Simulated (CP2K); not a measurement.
**GaHClOF (SMILES [OH][Ga]([F])[Cl]): revPBE-D3(BJ)/pcseg-2 (ngrids 5)**

What is the energy change on altering one bond length of GaHClOF at revPBE-D3(BJ)/pcseg-2 (ngrids 5)? 

Program for the calculation: CP2K 2026.2.

4 further runs of the same task are left out: 3 that didn't finish, 1 set aside as unsound or not needed.

## (1) The structure to begin with

The species is GaHClOF (5 atoms), meant as a singlet with charge 0. SMILES: `[OH][Ga]([F])[Cl]`. Geometry: relaxed at PBE0-D4/def2-TZVP. This is one conformer, not always the lowest.

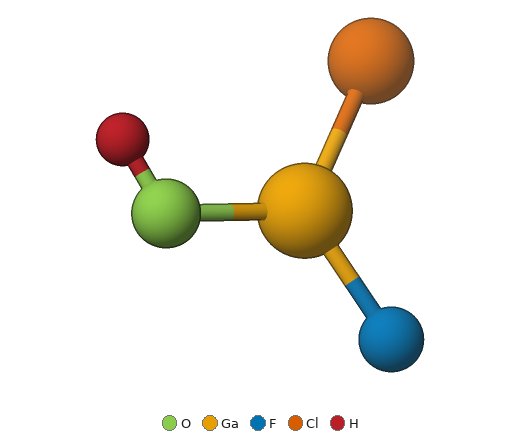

The structure, seen from a chosen angle (oxygen green, gallium amber, fluorine blue, chlorine orange, hydrogen red).

## (2) Energy and gradient at revPBE-D3(BJ)/pcseg-2 (ngrids 5)

Contents of mol.inp:

```
&GLOBAL
  PROJECT_NAME mol
  RUN_TYPE ENERGY_FORCE
  PRINT_LEVEL MEDIUM
&END GLOBAL

&FORCE_EVAL
  METHOD QS
  &DFT
    BASIS_SET_FILE_NAME ./pcseg_2.basis
    POTENTIAL_FILE_NAME POTENTIAL
    &QS
      METHOD GAPW
      EPS_DEFAULT 1.0E-10
    &END QS
    &MGRID
      CUTOFF 250
      REL_CUTOFF 60
      NGRIDS 5
    &END MGRID
    ! cluster boundary conditions
    &POISSON
      PERIODIC NONE
      POISSON_SOLVER WAVELET
    &END POISSON
    ! self-consistent field
    &SCF
      SCF_GUESS ATOMIC
      EPS_SCF 5.0E-07
      MAX_SCF 40
      &OT
        MINIMIZER DIIS
        PRECONDITIONER FULL_ALL
      &END OT
      &OUTER_SCF
        EPS_SCF 5.0E-07
        MAX_SCF 6
      &END OUTER_SCF
    &END SCF
    &XC
      &XC_FUNCTIONAL
        &GGA_X_PBE_R
        &END GGA_X_PBE_R
        &GGA_C_PBE
        &END GGA_C_PBE
      &END XC_FUNCTIONAL
      &VDW_POTENTIAL
        POTENTIAL_TYPE PAIR_POTENTIAL
        &PAIR_POTENTIAL
          TYPE DFTD3(BJ)
          PARAMETER_FILE_NAME dftd3.dat
          REFERENCE_FUNCTIONAL revPBE
          R_CUTOFF 15
        &END PAIR_POTENTIAL
      &END VDW_POTENTIAL
    &END XC
    &PRINT
      &MOMENTS
        PERIODIC F
        REFERENCE COM
        MAX_MOMENT 1
      &END MOMENTS
      &MO_CUBES
        NLUMO 3
        NHOMO -1
        WRITE_CUBE F
      &END MO_CUBES
      &HIRSHFELD OFF
      &END HIRSHFELD
    &END PRINT
  &END DFT
  &SUBSYS
    &CELL
      ABC 10.6 10.6 10.6
      PERIODIC NONE
    &END CELL
    &COORD
      O     -0.411400    -1.212900     0.567400
      Ga     0.024700     0.194000    -0.397200
      F     -0.341800     0.143700    -2.089800
      Cl     0.960300     1.923100     0.382300
      H     -0.182000    -1.121400     1.495800
    &END COORD
    &TOPOLOGY
      &CENTER_COORDINATES
      &END CENTER_COORDINATES
    &END TOPOLOGY
    &KIND O
      BASIS_SET pcseg-2
      POTENTIAL ALL
    &END KIND
    &KIND Ga
      BASIS_SET pcseg-2
      POTENTIAL ALL
    &END KIND
    &KIND F
      BASIS_SET pcseg-2
      POTENTIAL ALL
    &END KIND
    &KIND Cl
      BASIS_SET pcseg-2
      POTENTIAL ALL
    &END KIND
    &KIND H
      BASIS_SET pcseg-2
      POTENTIAL ALL
    &END KIND
  &END SUBSYS
  ! extra output
  &PRINT
    &FORCES ON
    &END FORCES
  &END PRINT
&END FORCE_EVAL
```

Command:

```bash
$ OMP_NUM_THREADS=1 cp2k.psmp -i mol.inp -o mol.out
```

Output, shortened:

```text
CP2K| version string:                                       CP2K version 2026.2
[...]
 GLOBAL| Method name                                                        CP2K
[...]
 GLOBAL| Run type                                                   ENERGY_FORCE
[...]
 DFT| Spin restricted Kohn-Sham (RKS) calculation                            RKS
 DFT| Multiplicity                                                             1
[...]
 DFT| Charge                                                                   0
[...]
 FUNCTIONAL| GGA_X_PBE_R:
[...]
 FUNCTIONAL| GGA_C_PBE:
[...]
 QS| Method:                                                                GAPW
[...]
 QS| Density cutoff [a.u.]:                                                125.0
[...]
 QS| Relative density cutoff [a.u.]:                                        30.0
[...]
                             - Atoms:                                          5
[...]
                             - Spherical basis functions:                    151
[...]
 Number of electrons:                                                         66
[...]
     1 OT DIIS     0.15E+00    1.5     0.44279482     -2456.1950199296 -2.46E+03
[...]
    11 OT DIIS     0.15E+00    1.2     0.00000023     -2560.7213034962 -1.92E-09
  *** SCF run converged in    11 steps ***
[...]
  Overlap energy of the core charge distribution:               0.00000029431557
  Self energy of the core charge distribution:               -930.97762433905552
  Core Hamiltonian energy:                                  -1764.30113268915352
  Hartree energy:                                             182.00086191104890
  Exchange-correlation energy:                                -22.69935606778933
  Dispersion energy:                                           -0.00656018947072
[...]
                     Mulliken Population Analysis
 #  Atom  Element  Kind  Atomic population                           Net charge
       1     O        1          8.467436                             -0.467436
       2     Ga       2         30.072655                              0.927345
       3     F        3          9.420195                             -0.420195
       4     Cl       4         17.240912                             -0.240912
       5     H        5          0.798803                              0.201197
 # Total charge                             66.000000                 -0.000000
[...]
  Dipole moment [Debye]
    X=  0.3604638E+00 Y= -0.1533337E+00 Z=  0.2117839E+01  Total=      2.1537617
[...]
 WARNING : did not converge in ot_eigensolver
 number of iterations          299  exceeded maximum
 current gradient / target gradient   1.0071625433773695E-004  /    1.0000000000000001E-005
[...]
 HOMO - LUMO gap [eV] :    5.506462
 ENERGY| Total FORCE_EVAL ( QS ) energy [hartree]          -2560.721303499231908
 FORCES| Atomic forces [hartree/bohr]
 FORCES|   Atom     x               y               z               |f|
 FORCES|      1 -5.99306483E-03 -1.24908730E-02 -1.70720062E-03   1.39589852E-02
 FORCES|      2  2.88540300E-03  4.86191968E-03  3.51098304E-03   6.65513451E-03
 FORCES|      3 -3.14379419E-03 -6.93214123E-04 -1.37690401E-02   1.41403838E-02
 FORCES|      4  3.84339218E-03  7.12119879E-03  3.13735940E-03   8.67906445E-03
 FORCES|      5  2.33317800E-03  1.28674211E-03  8.63510805E-03   9.03684214E-03
 FORCES| Sum    -7.48858325E-05  8.57734493E-05 -1.92790268E-04
 FORCES| Total atomic force                                       2.23904131E-04
[...]
```

It took 68 s on 1 thread of Arm Neoverse V1, shared host; peak memory 0.71 GiB.

## (3) The distorted shape

Contents of run.inp:

```
&global
   project run
   run_type ENERGY_FORCE
   print_level MEDIUM
&end global

&force_eval
   method QS
   &dft
      basis_set_file_name ./pcseg_2.basis
      potential_file_name POTENTIAL
      # Quickstep
      &qs
         method GAPW
         eps_default 1.0E-10
      &end qs
      &mgrid
         cutoff 250
         rel_cutoff 60
         ngrids 5
      &end mgrid
      # no periodic images
      &poisson
         periodic NONE
         poisson_solver WAVELET
      &end poisson
      &scf
         scf_guess ATOMIC
         eps_scf 5.0E-07
         max_scf 40
         &ot
            minimizer DIIS
            preconditioner FULL_ALL
         &end ot
         &outer_scf
            eps_scf 5.0E-07
            max_scf 6
         &end outer_scf
      &end scf
      &xc
         &xc_functional
            &gga_x_pbe_r
            &end gga_x_pbe_r
            &gga_c_pbe
            &end gga_c_pbe
         &end xc_functional
         &vdw_potential
            potential_type PAIR_POTENTIAL
            &pair_potential
               type DFTD3(BJ)
               parameter_file_name dftd3.dat
               reference_functional revPBE
               r_cutoff 15
            &end pair_potential
         &end vdw_potential
      &end xc
      &print
         &moments
            periodic F
            reference COM
            max_moment 1
         &end moments
         &mo_cubes
            nlumo 3
            nhomo -1
            write_cube F
         &end mo_cubes
         &hirshfeld OFF
         &end hirshfeld
      &end print
   &end dft
   &subsys
      &cell
         abc 11.5 11.5 11.5
         periodic NONE
      &end cell
      &coord
         O     -0.640805    -1.304402    -0.361021
         Ga    -0.204705     0.102498    -1.325621
         F     -0.571205     0.052198    -3.018221
         Cl     0.730895     1.831598    -0.546121
         H     -0.182000    -1.121400     1.495800
      &end coord
      &topology
         &center_coordinates
         &end center_coordinates
      &end topology
      &kind O
         basis_set pcseg-2
         potential ALL
      &end kind
      &kind Ga
         basis_set pcseg-2
         potential ALL
      &end kind
      &kind F
         basis_set pcseg-2
         potential ALL
      &end kind
      &kind Cl
         basis_set pcseg-2
         potential ALL
      &end kind
      &kind H
         basis_set pcseg-2
         potential ALL
      &end kind
   &end subsys
   # extra output
   &print
      &forces ON
      &end forces
   &end print
&end force_eval
```

Command:

```bash
$ OMP_NUM_THREADS=1 cp2k.psmp -i run.inp -o run.out
```

Output, shortened:

```text
CP2K| version string:                                       CP2K version 2026.2
[...]
 GLOBAL| Method name                                                        CP2K
[...]
 GLOBAL| Run type                                                   ENERGY_FORCE
[...]
 DFT| Spin restricted Kohn-Sham (RKS) calculation                            RKS
 DFT| Multiplicity                                                             1
[...]
 DFT| Charge                                                                   0
[...]
 FUNCTIONAL| GGA_X_PBE_R:
[...]
 FUNCTIONAL| GGA_C_PBE:
[...]
 QS| Method:                                                                GAPW
[...]
 QS| Density cutoff [a.u.]:                                                125.0
[...]
 QS| Relative density cutoff [a.u.]:                                        30.0
[...]
                             - Atoms:                                          5
[...]
                             - Spherical basis functions:                    151
[...]
 Number of electrons:                                                         66
[...]
     1 OT DIIS     0.15E+00    1.9     0.47591951     -2432.3204519661 -2.43E+03
[...]
    21 OT DIIS     0.15E+00    1.6     0.00000032     -2560.5611895390  6.29E-10
  *** SCF run converged in    21 steps ***
[...]
  Overlap energy of the core charge distribution:               0.00000024259778
  Self energy of the core charge distribution:               -930.97762433905552
  Core Hamiltonian energy:                                  -1764.74814462305449
  Hartree energy:                                             182.46993572167449
  Exchange-correlation energy:                                -22.51857437883907
  Dispersion energy:                                           -0.00716108033449
[...]
  Dipole moment [Debye]
    X=  0.4140587E+00 Y= -0.2738456E+00 Z=  0.2649261E+01  Total=      2.6953700
[...]
 WARNING : did not converge in ot_eigensolver
 number of iterations          299  exceeded maximum
 current gradient / target gradient   5.3251292647199146E-005  /    1.0000000000000001E-005
[...]
 HOMO - LUMO gap [eV] :    1.548881
 ENERGY| Total FORCE_EVAL ( QS ) energy [hartree]          -2560.561189540863779
[...]
```

It took 1.8 min on 1 thread of Arm Neoverse V1, shared host; peak memory 0.86 GiB.

## (4) Outcome

Level: revPBE-D3(BJ)/pcseg-2 (ngrids 5).

| quantity | value |
| --- | --- |
| first shape: total energy | -2560.72130 Eh |
| first shape: dipole moment | 2.15 D |
| first shape: HOMO energy | -8.05 eV |
| first shape: LUMO energy | -2.54 eV |
| first shape: HOMO–LUMO gap | 5.51 eV |
| first shape: dispersion energy | -17.22 kJ/mol |
| first shape: largest force on an atom | 0.727 eV/Å |
| distorted shape: total energy | -2560.56119 Eh |
| distorted shape: dipole moment | 2.70 D |
| distorted shape: HOMO energy | -7.67 eV |
| distorted shape: LUMO energy | -6.12 eV |
| distorted shape: HOMO–LUMO gap | 1.55 eV |
| distorted shape: dispersion energy | -18.80 kJ/mol |
| distorted shape: largest force on an atom | 3.727 eV/Å |
| energy change with the O1–H5 bond stretched from 0.961 to 1.921 Å | 4.357 eV |

With the O1–H5 bond stretched from 0.961 to 1.921 Å the energy rises by 4.36 eV (100 kcal/mol). The first shape isn't relaxed at this level, so the change isn't measured from a minimum. The largest force (first shape) is 0.73 eV/Å: the shape isn't a stationary point for this species at this level.
